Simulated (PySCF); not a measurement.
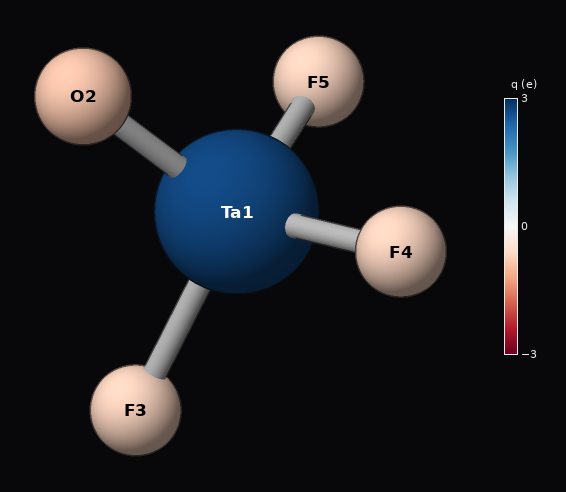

Atoms are coloured by their atomic polar tensor charges. The species is neutral and a spin singlet. The geometry was computed by an optimisation with PBE0/def2-SVP with core potentials. Properties computed with RKS-based PBE0, Ta def2-SVP with ECP60, O def2-SVP, F def2-SVP; scalar-relativistic core potentials; density fitting (PySCF 2.14.0).

List the atomic polar tensor charges.

```csv
atom,value (e)
Ta1,2.72
O2,−0.80
F3,−0.64
F4,−0.64
F5,−0.64
```

The search tried a few shapes and spins; others may lie lower.

The PySCF run behind this (5 atoms in its input) took 55 s of wall time on 2 threads of Arm Neoverse N1. The host was shared, so the time is rough.
